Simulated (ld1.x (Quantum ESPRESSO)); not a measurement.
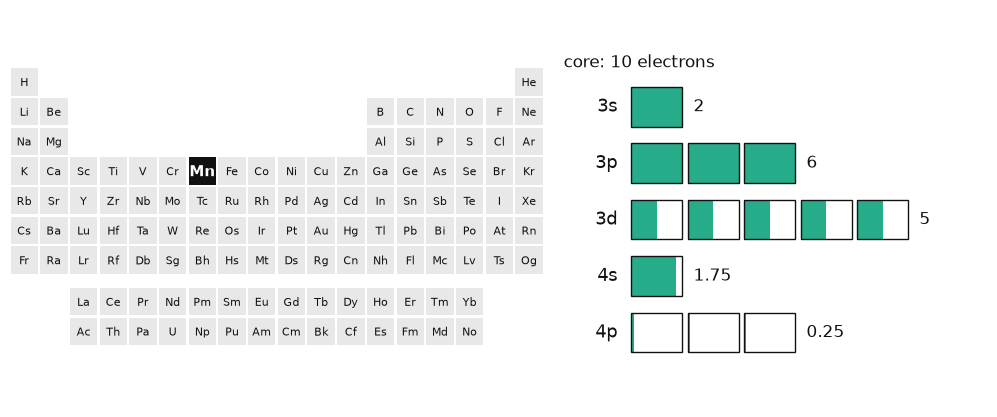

*Left, the place of manganese in the periodic table; right, the valence shells of the reference configuration: a box for each of the 2l + 1 orbitals, shaded by the share of the shell that is filled, with the electron count at the right.*

## Pseudopotential generation: Mn (part 1 of 2)

System: manganese (Mn, Z = 25), core [Ne], reference valence 3s2 3p6 3d5 4s1.75 4p0.25, valence charge 15.
Method: PAW potential, revPBE, scalar-relativistic, made with ld1.x (Quantum ESPRESSO) 7.5.

### The input
```
 &input
   title='Mn', zed=25., rel=1, dft='REVPBE', iswitch=3,
   config='[Ar] 3d5 4s1.75 4p0.25',
   nld=3, rlderiv=1.90, eminld=-8.0, emaxld=5.0, deld=0.04
 /
 &inputp
   pseudotype=3, lpaw=.true., tm=.true., lloc=-2, rcloc=1.10,
   nlcc=.true., rcore=1.00,
   which_augfun='PSQ', rmatch_augfun_nc=.true.,
   file_pseudopw='Mn.UPF', file_wfcaegen='ae.wfc', file_wfcncgen='nc.wfc', file_beta='beta', file_chi='chi', file_wfcusgen='us.wfc'
 /
6
3S  1  0   2.00   0.00  1.30  1.35  0.0
4S  2  0   1.75   0.00  1.30  1.35  0.0
3P  2  1   6.00   0.00  1.65  1.75  0.0
4P  3  1   0.25   0.00  1.65  1.75  0.0
3D  3  2   5.00   0.00  1.25  1.65  0.0
3D  3  2   0.00   0.20  1.25  1.65  0.0
 &test
   configts(1)='3s2 3p6 3d5 4s1.75 4p0.25'
 /
```

### Input of the test run
```
 &input
   title='Mn', zed=25., rel=1, dft='REVPBE', iswitch=2,
   config='[Ar] 3d5 4s1.75 4p0.25'
 /
 &test
   file_pseudo='Mn.UPF', nconf=8,
   configts(1)='3s2 3p6 3d5 4s1.75 4p0.25',
   configts(2)='3s2 3p6 3d5 4s2 4p0',
   configts(3)='3s2 3p6 3d5 4s1 4p0',
   configts(4)='3s2 3p6 3d5 4s0 4p0',
   configts(5)='3s2 3p6 3d5 4s0 4p1',
   configts(6)='3s2 3p6 3d4 4s2 4p0',
   configts(7)='3s2 3p6 3d4 4s2 4p1',
   configts(8)='3s2 3p6 3d6 4s1 4p0'
 /
```

Run as:
```bash
ld1.x < Mn.in > Mn.out
```

### The program's output
```
     Program LD1 v.7.5
     --------------------------- All-electron run ----------------------------

     Mn
     scalar relativistic calculation

     atomic number is 25.00
     dft =REVPBE   lsd =0 sic =0 latt =0  beta=0.20 tr2=1.0E-14
     Exchange-correlation= REVPBE
                           (   1   4   4   4   0   0   0)
     mesh =1187 r(mesh) = 100.09544 a.u. xmin = -7.00 dx = 0.01250
     1 Ry =  13.60569312 eV, c = 137.03599908

     n l     nl                  e(Ry)          e(Ha)          e(eV)
     1 0     1S 1( 2.00)      -472.6408      -236.3204     -6430.6057
     2 0     2S 1( 2.00)       -54.7183       -27.3592      -744.4807
     2 1     2P 1( 6.00)       -46.3441       -23.1721      -630.5437
     3 0     3S 1( 2.00)        -6.3482        -3.1741       -86.3717
     3 1     3P 1( 6.00)        -4.0449        -2.0225       -55.0340
     3 2     3D 1( 5.00)        -0.5247        -0.2624        -7.1391
     4 0     4S 1( 1.75)        -0.3912        -0.1956        -5.3221
     4 1     4P 1( 0.25)        -0.1139        -0.0570        -1.5501

     final scf error:  7.5E-15 reached in  30 iterations

     Etot =   -2316.798130 Ry,   -1158.399065 Ha,  -31521.644384 eV

     Ekin =    2342.374213 Ry,    1171.187107 Ha,   31869.624724 eV
     Encl =   -5529.384469 Ry,   -2764.692234 Ha,  -75231.108243 eV
     Eh   =     974.311525 Ry,     487.155763 Ha,   13256.183617 eV
     Exc  =    -104.099399 Ry,     -52.049700 Ha,   -1416.344482 eV

     normalization and overlap integrals

     s(1S/1S) =  1.000000  <r> =   0.0609  <r2> =    0.0050  r(max) =   0.0400
     s(2S/2S) =  1.000000  <r> =   0.2793  <r2> =    0.0922  r(max) =   0.2331
     s(2P/2P) =  1.000000  <r> =   0.2471  <r2> =    0.0751  r(max) =   0.1885
     s(3S/3S) =  1.000000  <r> =   0.8514  <r2> =    0.8366  r(max) =   0.7361
     s(3P/3P) =  1.000000  <r> =   0.9041  <r2> =    0.9641  r(max) =   0.7547
     s(3D/3D) =  1.000000  <r> =   1.2178  <r2> =    2.0045  r(max) =   0.7642
     s(4S/4S) =  1.000000  <r> =   3.0778  <r2> =   11.0138  r(max) =   2.5058
     s(4P/4P) =  1.000000  <r> =   4.5626  <r2> =   25.1972  r(max) =   3.3825

     ------------------------ End of All-electron run ------------------------

     --------------------- Generating PAW atomic setup --------------------

      Generating local potential from pseudized AE potential:
      Matching radius rcloc =   1.1000
      Enforcing V''(0)=0 (lloc=-2)

      Local pseudo, rcloc= 1.112 Estimated cut-off energy=    25.37 Ry

      Computing core charge for nlcc:

       r > 1.01 : true rho core
       r < 1.01 : rho core = a sin(br)/r    a=   0.03  b=   2.90

      Integrated core pseudo-charge :   0.01
      Wfc-us  3S rcutus= 1.358  Estimated cut-off energy=    29.09 Ry
      Wfc-us  4S rcutus= 1.358  Estimated cut-off energy=    58.84 Ry
      Wfc-us  3P rcutus= 1.744  Estimated cut-off energy=    28.40 Ry
      Wfc-us  4P rcutus= 1.744  Estimated cut-off energy=    53.88 Ry
      Wfc-us  3D rcutus= 1.659  Estimated cut-off energy=    42.19 Ry
      Wfc-us  3D rcutus= 1.659  Estimated cut-off energy=    52.14 Ry

     Required augmentation: PSQ   radius:    1.750000

     Q pseudized with Bessel functions
     Expected ecutrho=     257.9296 due to l1=  2   l2=  2

     Estimated PAW energy = -286.047975 Ryd

     The PAW screened D coefficients
     3.64341     1.72997     0.00000     0.00000     0.00000     0.00000
     1.72997     0.51330     0.00000     0.00000     0.00000     0.00000
     0.00000     0.00000    -2.80993     0.26421     0.00000     0.00000
     0.00000     0.00000     0.26421    -0.23183     0.00000     0.00000
     0.00000     0.00000     0.00000     0.00000    -1.12223    -0.60683
     0.00000     0.00000     0.00000     0.00000    -0.60683    -0.32093

     The PAW descreened D coefficients (US)
     0.03052    -0.64993     0.00000     0.00000     0.00000     0.00000
    -0.64993    -0.55335     0.00000     0.00000     0.00000     0.00000
     0.00000     0.00000     3.65485    -0.85737     0.00000     0.00000
     0.00000     0.00000    -0.85737    -1.97910     0.00000     0.00000
     0.00000     0.00000     0.00000     0.00000     3.68051     2.48443
     0.00000     0.00000     0.00000     0.00000     2.48443     1.66687

     ------------------- End of pseudopotential generation -------------------

     --------------------------- All-electron run ----------------------------

     Mn
     scalar relativistic calculation

     atomic number is 25.00
     dft = SLA  PW   REVX PBC   lsd =0 sic =0 latt =0  beta=0.20 tr2=1.0E-14
     Exchange-correlation=  SLA  PW   REVX PBC
                           (   1   4   4   4   0   0   0)
     mesh =1187 r(mesh) = 100.09544 a.u. xmin = -7.00 dx = 0.01250
     1 Ry =  13.60569312 eV, c = 137.03599908

     n l     nl                  e(Ry)          e(Ha)          e(eV)
     1 0     1S 1( 2.00)      -472.6408      -236.3204     -6430.6057
     2 0     2S 1( 2.00)       -54.7183       -27.3592      -744.4807
     2 1     2P 1( 6.00)       -46.3441       -23.1721      -630.5437
     3 0     3S 1( 2.00)        -6.3482        -3.1741       -86.3717
     3 1     3P 1( 6.00)        -4.0449        -2.0225       -55.0340
     3 2     3D 1( 5.00)        -0.5247        -0.2624        -7.1391
     4 0     4S 1( 1.75)        -0.3912        -0.1956        -5.3221
     4 1     4P 1( 0.25)        -0.1139        -0.0570        -1.5501

     final scf error:  7.5E-15 reached in  30 iterations

     Etot =   -2316.798130 Ry,   -1158.399065 Ha,  -31521.644384 eV

     Ekin =    2342.374213 Ry,    1171.187107 Ha,   31869.624724 eV
     Encl =   -5529.384469 Ry,   -2764.692234 Ha,  -75231.108243 eV
     Eh   =     974.311525 Ry,     487.155763 Ha,   13256.183617 eV
     Exc  =    -104.099399 Ry,     -52.049700 Ha,   -1416.344482 eV

     normalization and overlap integrals

     s(1S/1S) =  1.000000  <r> =   0.0609  <r2> =    0.0050  r(max) =   0.0400
     s(2S/2S) =  1.000000  <r> =   0.2793  <r2> =    0.0922  r(max) =   0.2331
     s(2P/2P) =  1.000000  <r> =   0.2471  <r2> =    0.0751  r(max) =   0.1885
     s(3S/3S) =  1.000000  <r> =   0.8514  <r2> =    0.8366  r(max) =   0.7361
     s(3P/3P) =  1.000000  <r> =   0.9041  <r2> =    0.9641  r(max) =   0.7547
     s(3D/3D) =  1.000000  <r> =   1.2178  <r2> =    2.0045  r(max) =   0.7642
     s(4S/4S) =  1.000000  <r> =   3.0778  <r2> =   11.0138  r(max) =   2.5058
     s(4P/4P) =  1.000000  <r> =   4.5626  <r2> =   25.1972  r(max) =   3.3825

     ------------------------ End of All-electron run ------------------------

     Computing logarithmic derivative in   1.89154
     Computing logarithmic derivative in   1.89154
     Computing the partial wave expansion
     R is outside the sphere for l=    0 j= 0.00
     R is outside the sphere for l=    0 j= 0.00
     R is outside the sphere for l=    1 j= 0.00
     R is outside the sphere for l=    1 j= 0.00
     R is outside the sphere for l=    2 j= 0.00
     R is outside the sphere for l=    2 j= 0.00

     ---------------------- Testing the pseudopotential ----------------------

     Mn
     scalar relativistic calculation

     atomic number is 25.00   valence charge is 15.00
     dft = SLA  PW   REVX PBC   lsd =0 sic =0 latt =0  beta=0.20 tr2=1.0E-14
     mesh =1187 r(mesh) = 100.09544 xmin = -7.00 dx = 0.01250

     n l     nl             e AE (Ry)        e PS (Ry)    De AE-PS (Ry)
     1 0     3S   1( 2.00)       -6.34820       -6.34816       -0.00004
     2 1     3P   1( 6.00)       -4.04492       -4.04489       -0.00004
     3 2     3D   1( 5.00)       -0.52472       -0.52469       -0.00003
     2 0     4S   1( 1.75)       -0.39117       -0.39116       -0.00001
     3 1     4P   1( 0.25)       -0.11393       -0.11393       -0.00000

     eps = 8.9E-16  iter =  6

     Etot =   -2316.798130 Ry,   -1158.399065 Ha,  -31521.644384 eV
     Etotps =  -286.047959 Ry,    -143.023979 Ha,   -3891.880748 eV

     Ekin =     237.273132 Ry,     118.636566 Ha,    3228.265415 eV
     Encl =    -593.863398 Ry,    -296.931699 Ha,   -8079.923154 eV
     Ehrt =     174.641827 Ry,      87.320913 Ha,    2376.123099 eV
     Ecxc =    -104.099519 Ry,     -52.049759 Ha,   -1416.346108 eV
     (Ecc =      -0.004200 Ry,      -0.002100 Ha,      -0.057144 eV)

     ---------------------- End of pseudopotential test ----------------------
```

### Output of the test run (extracts)
```
     ---------------------- Testing the pseudopotential ----------------------

     Mn
     scalar relativistic calculation

     atomic number is 25.00   valence charge is 15.00
     dft =SLA  PW   REVX PBC   lsd =0 sic =0 latt =0  beta=0.20 tr2=1.0E-14
     mesh =1187 r(mesh) = 100.09544 xmin = -7.00 dx = 0.01250

     n l     nl             e AE (Ry)        e PS (Ry)    De AE-PS (Ry)
     1 0     3S   1( 2.00)       -6.34820       -6.34816       -0.00004
     2 1     3P   1( 6.00)       -4.04492       -4.04489       -0.00004
     3 2     3D   1( 5.00)       -0.52472       -0.52469       -0.00003
     2 0     4S   1( 1.75)       -0.39117       -0.39116       -0.00001
     3 1     4P   1( 0.25)       -0.11393       -0.11393       -0.00000

     eps = 8.9E-16  iter =  6

     Etot =   -2316.798130 Ry,   -1158.399065 Ha,  -31521.644384 eV
     Etotps =  -286.047959 Ry,    -143.023979 Ha,   -3891.880748 eV

     Ekin =     237.273132 Ry,     118.636566 Ha,    3228.265415 eV
     Encl =    -593.863398 Ry,    -296.931699 Ha,   -8079.923154 eV
     Ehrt =     174.641827 Ry,      87.320913 Ha,    2376.123099 eV
     Ecxc =    -104.099519 Ry,     -52.049759 Ha,   -1416.346108 eV
     (Ecc =      -0.004200 Ry,      -0.002100 Ha,      -0.057144 eV)

     ---------------------- End of pseudopotential test ----------------------

     ---------------------- Testing the pseudopotential ----------------------

     Mn
     scalar relativistic calculation

     atomic number is 25.00   valence charge is 15.00
     dft =SLA  PW   REVX PBC   lsd =0 sic =0 latt =0  beta=0.20 tr2=1.0E-14
     mesh =1187 r(mesh) = 100.09544 xmin = -7.00 dx = 0.01250

     n l     nl             e AE (Ry)        e PS (Ry)    De AE-PS (Ry)
     1 0     3S   1( 2.00)       -6.31598       -6.31598       -0.00000
     2 1     3P   1( 6.00)       -4.01259       -4.01259       -0.00001
     3 2     3D   1( 5.00)       -0.49362       -0.49359       -0.00003
     2 0     4S   1( 2.00)       -0.37116       -0.37115       -0.00001
     3 1     4P   1( 0.00)       -0.09894       -0.09892       -0.00001

     eps = 7.7E-16  iter = 11

     Etot =   -2316.866777 Ry,   -1158.433388 Ha,  -31522.578370 eV
     Etotps =  -286.116613 Ry,    -143.058306 Ha,   -3892.814829 eV
     dEtot_ae =      -0.068647 Ry
     dEtot_ps =      -0.068654 Ry,   Delta E=       0.000007 Ry

     Ekin =     237.343557 Ry,     118.671778 Ha,    3229.223599 eV
     Encl =    -594.438096 Ry,    -297.219048 Ha,   -8087.742308 eV
     Ehrt =     175.104505 Ry,      87.552253 Ha,    2382.418164 eV
     Ecxc =    -104.126579 Ry,     -52.063290 Ha,   -1416.714284 eV
     (Ecc =      -0.004200 Ry,      -0.002100 Ha,      -0.057144 eV)

     ---------------------- End of pseudopotential test ----------------------

     ---------------------- Testing the pseudopotential ----------------------

     Mn
     scalar relativistic calculation

     atomic number is 25.00   valence charge is 15.00
     dft =SLA  PW   REVX PBC   lsd =0 sic =0 latt =0  beta=0.20 tr2=1.0E-14
     mesh =1187 r(mesh) = 100.09544 xmin = -7.00 dx = 0.01250

     n l     nl             e AE (Ry)        e PS (Ry)    De AE-PS (Ry)
     1 0     3S   1( 2.00)       -6.91808       -6.91785       -0.00022
     2 1     3P   1( 6.00)       -4.61579       -4.61561       -0.00019
     3 2     3D   1( 5.00)       -1.08951       -1.08938       -0.00014
     2 0     4S   1( 1.00)       -0.86384       -0.86388        0.00003
     3 1     4P   1( 0.00)       -0.52258       -0.52269        0.00011

     eps = 6.7E-15  iter = 10

     Etot =   -2316.254543 Ry,   -1158.127271 Ha,  -31514.248505 eV
     Etotps =  -285.504315 Ry,    -142.752157 Ha,   -3884.484090 eV
     dEtot_ae =       0.543587 Ry
     dEtot_ps =       0.543644 Ry,   Delta E=      -0.000057 Ry

     Ekin =     236.742868 Ry,     118.371434 Ha,    3221.050804 eV
     Encl =    -584.928027 Ry,    -292.464013 Ha,   -7958.351231 eV
     Ehrt =     166.458013 Ry,      83.229007 Ha,    2264.776646 eV
     Ecxc =    -103.777169 Ry,     -51.888584 Ha,   -1411.960309 eV
     (Ecc =      -0.004200 Ry,      -0.002100 Ha,      -0.057144 eV)

     ---------------------- End of pseudopotential test ----------------------
```

(Continued in part 2.) Outcome of the run: generated.

The calculation behind this took 1.5 s on one thread (processor not recorded).
